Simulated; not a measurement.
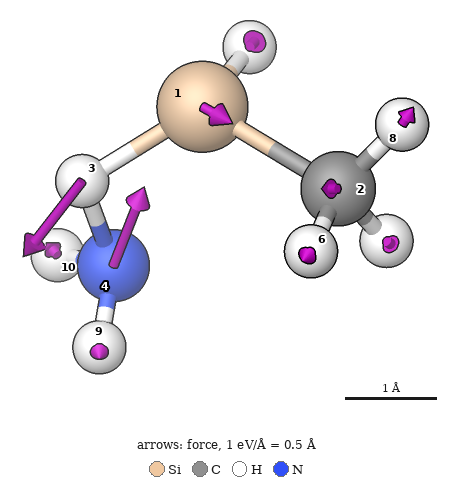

Starting geometry of CH7NSi with the computed forces as purple arrows. A ball-and-stick model, seen from a free direction.

The reaction that was planned forms Si1–H3, Si1–N4 and breaks H3–N4 (atoms numbered from 1 in input order).

The calculation used RKS PBE0-D4/def2-SVP. Settings: held fixed: the distance between atoms 1 (Si) and 3 (H), the distance between atoms 1 (Si) and 4 (N), the distance between atoms 3 (H) and 4 (N), counting from 1; force threshold 0.08 eV/Å; at most 120 steps.

**Is this structure relaxed? If not, where do the atoms go?**

It isn't relaxed: the largest force vector, on an H atom, is 2.36 eV/Å. The final displacements have little in common with the starting forces (cosine between the two patterns 0.15). After 4 accepted moves (5 points after the start) the energy has fallen by 1.58 kcal/mol. The largest force component left free by the constraints goes from 0.78 to 0.031 eV/Å. The line search rejected the trial step at point 3 of the run, counted from 0. The largest move after the best rigid fit is that of an H atom, 0.13 Å. By element the largest moves are H 0.13 Å, N 0.10 Å, Si 0.06 Å, C 0.02 Å. Near-neighbour distances that change, for instance: H–Si 1.469 → 1.513 Å, C–H 1.087 → 1.101 Å, H–N 1.009 → 1.020 Å, C–Si 1.899 → 1.893 Å. Among the angles between lasting bonds that change: H–Si–H 116.6° → 111.5°, Si–C–H 111.0° → 109.0°. The run took about 11 core-seconds on a shared host.
